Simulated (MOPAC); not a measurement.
Geometry relaxation, with input and output: CH₇GeP (part 1 of 3)

- system: CH₇GeP
- method: AM1, closed shell (MOPAC 23.2.5)

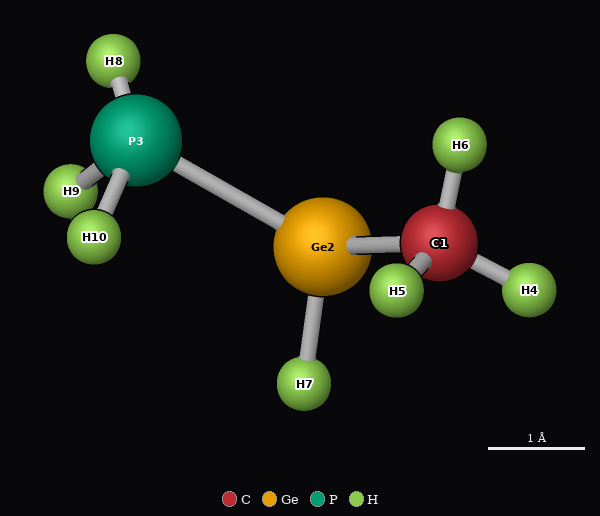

Figure 1. The input geometry (ball-and-stick view, seen at a tilt; atoms are numbered from 1 in the order of the input). Sticks mark near contacts. Bond lengths as drawn: C–Ge 1.97 Å, C–H 1.09 Å, Ge–H 1.52 Å, Ge–P 2.30 Å and H–P 1.06 to 1.39 Å.

### Input file (calc.mop)
```
GNORM=0.2 CYCLES=200 AM1 AUX(PRECISION=6) T=10M THREADS=1
CH7GeP

C     -0.993050 1     0.760110 1    -0.968570 1
Ge    -0.162140 1    -0.658500 1     0.121120 1
P      1.270040 1     0.259310 1     1.673030 1
H     -1.695570 1     0.345360 1    -1.685010 1
H     -0.237250 1     1.318370 1    -1.515940 1
H     -1.527390 1     1.457980 1    -0.328790 1
H      0.484680 1    -1.682050 1    -0.791520 1
H      1.052271 1     0.066930 1     2.688829 1
H      1.891610 1    -0.950230 1     1.949930 1
H      2.213530 1     0.581490 1     0.707310 1
```

Launch command:
```bash
mopac calc.mop
```

### Log
```
MOPAC v23.2.5
AM1 CALCULATION RESULTS

 *  AM1        - The AM1 Hamiltonian to be used
 *  THREADS=1  - MULTI-THREADING NOT USED
 *  CYCLES=    - DO A MAXIMUM OF 200 STEPS
 *  GNORM      - EXIT WHEN GRADIENT NORM DROPS BELOW 0.200
 *  AUX        - OUTPUT AUXILIARY INFORMATION
GNORM=0.2 CYCLES=200 AM1 AUX(PRECISION=6) T=10M THREADS=1
 CH7GeP

   ATOM   CHEMICAL          X               Y               Z
  NUMBER   SYMBOL      (ANGSTROMS)     (ANGSTROMS)     (ANGSTROMS)

     1       C         -0.99305000  *   0.76011000  *  -0.96857000  *
     2      Ge         -0.16214000  *  -0.65850000  *   0.12112000  *
     3       P          1.27004000  *   0.25931000  *   1.67303000  *
     4       H         -1.69557000  *   0.34536000  *  -1.68501000  *
     5       H         -0.23725000  *   1.31837000  *  -1.51594000  *
     6       H         -1.52739000  *   1.45798000  *  -0.32879000  *
     7       H          0.48468000  *  -1.68205000  *  -0.79152000  *
     8       H          1.05227100  *   0.06693000  *   2.68882900  *
     9       H          1.89161000  *  -0.95023000  *   1.94993000  *
    10       H          2.21353000  *   0.58149000  *   0.70731000  *

          CARTESIAN COORDINATES

    NO.       ATOM           X           Y           Z

     1         C         -0.9930      0.7601     -0.9686
     2        Ge         -0.1621     -0.6585      0.1211
     3         P          1.2700      0.2593      1.6730
     4         H         -1.6956      0.3454     -1.6850
     5         H         -0.2373      1.3184     -1.5159
     6         H         -1.5274      1.4580     -0.3288
     7         H          0.4847     -1.6821     -0.7915
     8         H          1.0523      0.0669      2.6888
     9         H          1.8916     -0.9502      1.9499
    10         H          2.2135      0.5815      0.7073

           Empirical Formula: C H7 Ge P  =    10 atoms

      MOLECULAR POINT GROUP   :   C1

      RHF CALCULATION, NO. OF DOUBLY OCCUPIED LEVELS = 10

          Geometry optimization using EF

          DIAGONAL MATRIX USED AS START HESSIAN
```

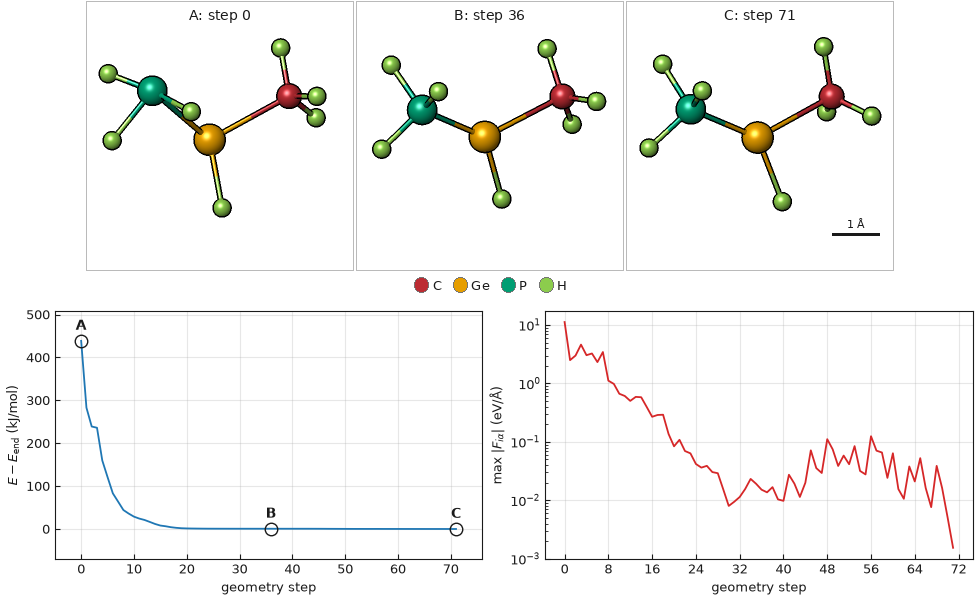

Figure 2. Frames of the relaxation (ball-and-stick view, seen at a tilt) above the curves, on which the letters mark them (steps are counted from 0).

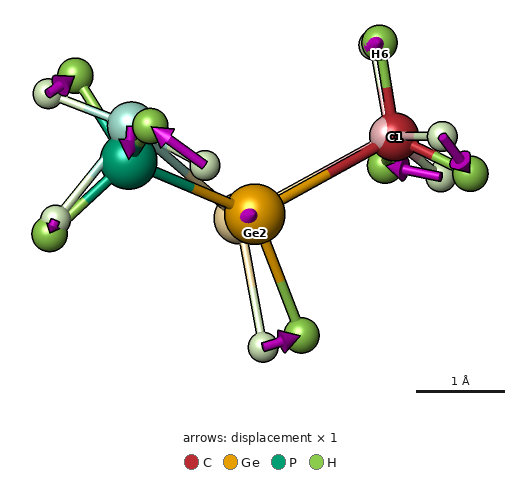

Figure 3. Start (faint) and end (solid) with the displacements as pink arrows, at true length (ball-and-stick view, seen at a tilt). The two geometries are laid on each other by the best rigid fit. The largest move after the best rigid fit is that of H10, 0.77 Å. Largest moves by element: H 0.77 Å, Ge 0.65 Å, P 0.40 Å, C 0.06 Å. Distances before and after: Ge2–P3 2.303 → 1.839 Å, P3–H8 1.057 → 1.241 Å, P3–H10 1.388 → 1.241 Å, C1–Ge2 1.972 → 2.045 Å. Among the angles that change: H8–P3–H10 148.4° → 102.0°, H8–P3–H9 75.0° → 103.2°, C1–Ge2–P3 110.3° → 135.1°. After 71 geometry steps the energy has fallen by 438.6 kJ/mol. Largest force component: 11 eV/Å at the start, 0.0015 eV/Å at the end. (Atoms are counted from 1 in the order of the input.)

```
 CYCLE:     1 TIME:   0.008 TIME LEFT: 10.00M  GRAD.:   373.914 HEAT:  114.9714
 CYCLE:     2 TIME:   0.000 TIME LEFT: 10.00M  GRAD.:   104.829 HEAT:  77.74094
 CYCLE:     3 TIME:   0.008 TIME LEFT: 10.00M  GRAD.:   137.108 HEAT:  67.23859
 CYCLE:     4 TIME:   0.000 TIME LEFT: 10.00M  GRAD.:   192.615 HEAT:  66.54503
 CYCLE:     5 TIME:   0.000 TIME LEFT: 10.00M  GRAD.:   118.185 HEAT:  48.31769
 CYCLE:     6 TIME:   0.008 TIME LEFT: 10.00M  GRAD.:   179.087 HEAT:  39.04955
 CYCLE:     7 TIME:   0.000 TIME LEFT: 10.00M  GRAD.:   129.231 HEAT:  30.00872
 CYCLE:     8 TIME:   0.000 TIME LEFT: 10.00M  GRAD.:   128.907 HEAT:  25.37363
 CYCLE:     9 TIME:   0.000 TIME LEFT: 10.00M  GRAD.:    64.909 HEAT:  20.70345
 CYCLE:    10 TIME:   0.008 TIME LEFT: 10.00M  GRAD.:    56.054 HEAT:  18.73002
 CYCLE:    11 TIME:   0.000 TIME LEFT: 10.00M  GRAD.:    35.160 HEAT:  17.01941
 CYCLE:    12 TIME:   0.000 TIME LEFT: 10.00M  GRAD.:    29.686 HEAT:  15.95072
 CYCLE:    13 TIME:   0.000 TIME LEFT: 10.00M  GRAD.:    24.782 HEAT:  15.17247
 CYCLE:    14 TIME:   0.008 TIME LEFT: 10.00M  GRAD.:    27.028 HEAT:  14.07418
 CYCLE:    15 TIME:   0.000 TIME LEFT: 10.00M  GRAD.:    25.129 HEAT:  12.93955
 CYCLE:    16 TIME:   0.000 TIME LEFT: 10.00M  GRAD.:    18.968 HEAT:  12.06110
 CYCLE:    17 TIME:   0.000 TIME LEFT: 10.00M  GRAD.:    15.075 HEAT:  11.66360
 CYCLE:    18 TIME:   0.008 TIME LEFT: 10.00M  GRAD.:    14.021 HEAT:  11.13975
 CYCLE:    19 TIME:   0.000 TIME LEFT: 10.00M  GRAD.:    13.501 HEAT:  10.79313
 CYCLE:    20 TIME:   0.000 TIME LEFT: 10.00M  GRAD.:     8.049 HEAT:  10.55991
 CYCLE:    21 TIME:   0.000 TIME LEFT: 10.00M  GRAD.:     5.632 HEAT:  10.45488
 CYCLE:    22 TIME:   0.000 TIME LEFT: 10.00M  GRAD.:     5.279 HEAT:  10.40273
 CYCLE:    23 TIME:   0.008 TIME LEFT: 10.00M  GRAD.:     3.981 HEAT:  10.36857
 CYCLE:    24 TIME:   0.000 TIME LEFT: 10.00M  GRAD.:     3.092 HEAT:  10.33588
 CYCLE:    25 TIME:   0.000 TIME LEFT: 10.00M  GRAD.:     2.240 HEAT:  10.31543
 CYCLE:    26 TIME:   0.000 TIME LEFT: 10.00M  GRAD.:     1.904 HEAT:  10.30635
 CYCLE:    27 TIME:   0.008 TIME LEFT: 10.00M  GRAD.:     1.611 HEAT:  10.30014
 CYCLE:    28 TIME:   0.000 TIME LEFT: 10.00M  GRAD.:     1.509 HEAT:  10.29423
 CYCLE:    29 TIME:   0.000 TIME LEFT: 10.00M  GRAD.:     1.187 HEAT:  10.28983
 CYCLE:    30 TIME:   0.000 TIME LEFT: 10.00M  GRAD.:     0.730 HEAT:  10.28785
 CYCLE:    31 TIME:   0.000 TIME LEFT: 10.00M  GRAD.:     0.537 HEAT:  10.28711
 CYCLE:    32 TIME:   0.008 TIME LEFT: 10.00M  GRAD.:     0.509 HEAT:  10.28654
 CYCLE:    33 TIME:   0.000 TIME LEFT: 10.00M  GRAD.:     0.663 HEAT:  10.28574
 CYCLE:    34 TIME:   0.000 TIME LEFT: 10.00M  GRAD.:     0.799 HEAT:  10.28476
 CYCLE:    35 TIME:   0.000 TIME LEFT: 10.00M  GRAD.:     0.804 HEAT:  10.28354
 CYCLE:    36 TIME:   0.008 TIME LEFT: 10.00M  GRAD.:     0.630 HEAT:  10.28292
 CYCLE:    37 TIME:   0.000 TIME LEFT: 10.00M  GRAD.:     0.866 HEAT:  10.28169
 CYCLE:    38 TIME:   0.000 TIME LEFT: 10.00M  GRAD.:     0.762 HEAT:  10.28105
 CYCLE:    39 TIME:   0.000 TIME LEFT: 10.00M  GRAD.:     0.809 HEAT:  10.27919
 CYCLE:    40 TIME:   0.000 TIME LEFT: 10.00M  GRAD.:     0.433 HEAT:  10.27833
 CYCLE:    41 TIME:   0.008 TIME LEFT: 10.00M  GRAD.:     0.383 HEAT:  10.27806
 CYCLE:    42 TIME:   0.000 TIME LEFT: 10.00M  GRAD.:     1.581 HEAT:  10.27692
 CYCLE:    43 TIME:   0.000 TIME LEFT: 10.00M  GRAD.:     0.965 HEAT:  10.27557
 CYCLE:    44 TIME:   0.008 TIME LEFT: 10.00M  GRAD.:     0.603 HEAT:  10.27348
 CYCLE:    45 TIME:   0.000 TIME LEFT: 10.00M  GRAD.:     1.054 HEAT:  10.26831
 CYCLE:    46 TIME:   0.000 TIME LEFT: 10.00M  GRAD.:     4.177 HEAT:  10.26127
 CYCLE:    47 TIME:   0.000 TIME LEFT: 10.00M  GRAD.:     1.946 HEAT:  10.25147
 CYCLE:    48 TIME:   0.000 TIME LEFT: 10.00M  GRAD.:     1.558 HEAT:  10.23377
 CYCLE:    49 TIME:   0.008 TIME LEFT: 10.00M  GRAD.:     5.132 HEAT:  10.22351
 CYCLE:    50 TIME:   0.000 TIME LEFT: 10.00M  GRAD.:     3.233 HEAT:  10.21363
 CYCLE:    51 TIME:   0.008 TIME LEFT: 10.00M  GRAD.:     2.141 HEAT:  10.20219
 CYCLE:    52 TIME:   0.000 TIME LEFT: 10.00M  GRAD.:     3.011 HEAT:  10.19061
 CYCLE:    53 TIME:   0.000 TIME LEFT: 10.00M  GRAD.:     1.858 HEAT:  10.18566
 CYCLE:    54 TIME:   0.008 TIME LEFT: 10.00M  GRAD.:     3.795 HEAT:  10.18357
 CYCLE:    55 TIME:   0.000 TIME LEFT: 10.00M  GRAD.:     1.155 HEAT:  10.17894
 CYCLE:    56 TIME:   0.000 TIME LEFT: 10.00M  GRAD.:     1.007 HEAT:  10.17745
 CYCLE:    57 TIME:   0.008 TIME LEFT: 10.00M  GRAD.:     4.814 HEAT:  10.18478
 CYCLE:    58 TIME:   0.000 TIME LEFT: 10.00M  GRAD.:     3.210 HEAT:  10.17294
 CYCLE:    59 TIME:   0.000 TIME LEFT: 10.00M  GRAD.:     2.598 HEAT:  10.17126
 CYCLE:    60 TIME:   0.000 TIME LEFT: 10.00M  GRAD.:     1.177 HEAT:  10.16485
 CYCLE:    61 TIME:   0.008 TIME LEFT: 10.00M  GRAD.:     3.208 HEAT:  10.16670
 CYCLE:    62 TIME:   0.000 TIME LEFT: 10.00M  GRAD.:     0.851 HEAT:  10.16025
 CYCLE:    63 TIME:   0.000 TIME LEFT: 10.00M  GRAD.:     0.476 HEAT:  10.15800
 CYCLE:    64 TIME:   0.008 TIME LEFT: 10.00M  GRAD.:     1.647 HEAT:  10.15506
 CYCLE:    65 TIME:   0.000 TIME LEFT: 10.00M  GRAD.:     0.969 HEAT:  10.15209
 CYCLE:    66 TIME:   0.000 TIME LEFT: 10.00M  GRAD.:     2.690 HEAT:  10.14960
 CYCLE:    67 TIME:   0.000 TIME LEFT: 10.00M  GRAD.:     0.850 HEAT:  10.14758
 CYCLE:    68 TIME:   0.008 TIME LEFT: 10.00M  GRAD.:     0.285 HEAT:  10.14676
 CYCLE:    69 TIME:   0.000 TIME LEFT: 10.00M  GRAD.:     1.703 HEAT:  10.14721
 CYCLE:    70 TIME:   0.000 TIME LEFT: 10.00M  GRAD.:     0.770 HEAT:  10.14582
 CYCLE:    71 TIME:   0.000 TIME LEFT: 10.00M  GRAD.:     0.230 HEAT:  10.14557
 CYCLE:    72 TIME:   0.008 TIME LEFT: 10.00M  GRAD.:     0.103 HEAT:  10.14516

     GRADIENT =  0.10325 IS LESS THAN CUTOFF =  0.20000

 -------------------------------------------------------------------------------
 GNORM=0.2 CYCLES=200 AM1 AUX(PRECISION=6) T=10M THREADS=1
 CH7GeP

     GEOMETRY OPTIMISED USING EIGENVECTOR FOLLOWING (EF).
     SCF FIELD WAS ACHIEVED

                              AM1 CALCULATION

          FINAL HEAT OF FORMATION =         10.14516 KCAL/MOL =      42.44735 KJ/MOL

          COSMO AREA              =        115.70 SQUARE ANGSTROMS
          COSMO VOLUME            =        104.19 CUBIC ANGSTROMS

          GRADIENT NORM           =          0.10325          =       0.03265 PER ATOM
          IONIZATION POTENTIAL    =         10.095884 EV
          HOMO LUMO ENERGIES (EV) =        -10.096  0.212
          NO. OF FILLED LEVELS    =         10
          MOLECULAR WEIGHT        =        122.6301         POINT GROUP:  C1

          MOLECULAR DIMENSIONS (Angstroms)

            Atom       Atom       Distance
            H     9    H     5     5.08410
            H    10    H     7     3.31894
            H     7    H     4     1.93247

          SCF CALCULATIONS        =         79

          WALL-CLOCK TIME         =      0.164 SECONDS
          COMPUTATION TIME        =      0.164 SECONDS

   ATOM   CHEMICAL          X               Y               Z
  NUMBER   SYMBOL      (ANGSTROMS)     (ANGSTROMS)     (ANGSTROMS)

     1       C         -1.19057185  *   0.68851614  *  -0.98340683  *
     2      Ge          0.18747927  *  -0.38390342  *   0.08058370  *
     3       P          1.18453600  *  -0.08119024  *   1.59647714  *
     4       H         -2.07740750  *   0.03959860  *  -0.96906823  *
     5       H         -0.70733137  *   0.80850488  *  -1.96318758  *
     6       H         -1.29011603  *   1.61582104  *  -0.40122525  *
     7       H          0.01896269  *  -1.54271778  *  -0.94010370  *
     8       H          0.56651325  *   0.39433655  *   2.56168482  *
     9       H          1.72930604  *  -1.08609717  *   2.07678645  *
    10       H          2.13076000  *   0.71276337  *   1.47952737  *

                             CARTESIAN COORDINATES

   1    C       -1.190571847     0.688516138    -0.983406827
   2   Ge        0.187479269    -0.383903422     0.080583705
   3    P        1.184535996    -0.081190240     1.596477143
   4    H       -2.077407497     0.039598603    -0.969068226
   5    H       -0.707331366     0.808504879    -1.963187579
   6    H       -1.290116034     1.615821036    -0.401225251
   7    H        0.018962687    -1.542717777    -0.940103699
   8    H        0.566513249     0.394336549     2.561684823
   9    H        1.729306035    -1.086097168     2.076786445
  10    H        2.130760005     0.712763365     1.479527372

           Empirical Formula: C H7 Ge P  =    10 atoms

      MOLECULAR POINT GROUP   :   C1

                  EIGENVALUES
 -28.28266 -22.42759 -15.63248 -15.53626 -14.35035 -13.44347 -13.38503 -11.59837
 -10.56020 -10.09588   0.21206   0.99053   3.35053   3.84848   3.94303   3.96666
   4.93657   5.05944   5.16005

              NET ATOMIC CHARGES AND DIPOLE CONTRIBUTIONS

  ATOM NO.   TYPE          CHARGE      No. of ELECS.   s-Pop       p-Pop
    1          C           0.111534        3.8885     1.23413     2.65434
    2         Ge          -2.305902        6.3059     1.12163     5.18427
    3          P           3.410590        1.5894     0.64096     0.94845
    4          H           0.088343        0.9117     0.91166
    5          H           0.088788        0.9112     0.91121
    6          H           0.073839        0.9262     0.92616
    7          H           0.329438        0.6706     0.67056
    8          H          -0.599913        1.5999     1.59991
    9          H          -0.596637        1.5966     1.59664
   10          H          -0.600080        1.6001     1.60008
 DIPOLE           X         Y         Z       TOTAL
 POINT-CHG.     2.350     1.706     4.258     5.154
 HYBRID        -0.670    -0.473    -1.197     1.451
 SUM            1.680     1.233     3.061     3.703

          ATOMIC ORBITAL ELECTRON POPULATIONS

     Atom    s        px        py        pz
    1  C   1.23413   0.84620   0.89732   0.91082
    2 Ge   1.12163   1.79306   1.68882   1.70239
    3  P   0.64096   0.31887   0.32944   0.30014
    4  H   0.91166
    5  H   0.91121
    6  H   0.92616
    7  H   0.67056
    8  H   1.59991
    9  H   1.59664
   10  H   1.60008

 *                    *
 * JOB ENDED NORMALLY *
 *                    *

 TOTAL JOB TIME:             0.16 SECONDS

 == MOPAC DONE ==
```

### Trajectory as extended XYZ (Å, eV, eV/Å), 47 of the 72 frames kept, from step=0 to step=71
```
10
Properties=species:S:1:pos:R:3:forces:R:3 step=0 energy=4.98563
C    -0.9930    0.7601   -0.9686   -0.4781   0.2867  -0.3556
Ge   -0.1621   -0.6585    0.1211    0.8040   1.0953   0.3672
P     1.2700    0.2593    1.6730    0.6866  -1.2205 -11.2277
H    -1.6956    0.3454   -1.6850   -0.4404  -0.6725  -0.3777
H    -0.2372    1.3184   -1.5159    0.8574   0.1110  -0.2365
H    -1.5274    1.4580   -0.3288   -0.3441   0.2776   0.8555
H     0.4847   -1.6821   -0.7915   -0.0432  -0.7177  -0.2824
H     1.0523    0.0669    2.6888   -1.5648   0.3970  11.1169
H     1.8916   -0.9502    1.9499    0.1201  -0.3755  -0.9696
H     2.2135    0.5815    0.7073    0.4026   0.8185   1.1098
10
Properties=species:S:1:pos:R:3:forces:R:3 step=2 energy=2.91574
C    -1.0200    0.7523   -1.0332    0.7386   2.4835   2.9970
Ge   -0.1278   -0.6109    0.1591    0.1220   0.4537  -1.2094
P     1.2322    0.1698    1.6029    0.0737  -1.0038  -0.2172
H    -1.6981    0.3028   -1.6684   -1.6275  -1.2539  -1.5265
H    -0.2114    1.3177   -1.5391   -0.0760  -0.2612   0.0360
H    -1.5417    1.4582   -0.2458    0.7612  -1.2257  -1.2943
H     0.4889   -1.7137   -0.7759   -0.4158  -0.1144   0.1991
H     1.0341    0.1696    2.9525    0.3616   1.4103  -0.1558
H     1.8859   -0.9353    1.8232    0.5562  -1.1363  -0.1914
H     2.2352    0.6577    0.7684   -0.4941   0.6478   1.3626
10
Properties=species:S:1:pos:R:3:forces:R:3 step=3 energy=2.88567
C    -1.0438    0.7785   -0.9704    0.6046  -1.4835  -4.6106
Ge   -0.1118   -0.5689    0.1519    0.6811   0.2328  -0.3518
P     1.2188    0.0773    1.5874    0.4100   1.9029   1.4483
H    -1.7310    0.1963   -1.7697    1.3746   1.2777   2.1050
H    -0.1889    1.2819   -1.6030   -1.4571  -0.7753   1.2989
H    -1.5392    1.4132   -0.2979   -0.9725   1.0339   0.9708
H     0.4763   -1.7682   -0.7074   -0.5850   0.1868   0.2451
H     1.0489    0.3782    3.0533    0.4589  -0.1371  -3.3910
H     1.8904   -0.9398    1.6757    1.2573  -2.0357   0.6900
H     2.2578    0.7612    0.8939   -1.7719  -0.2023   1.5951
```
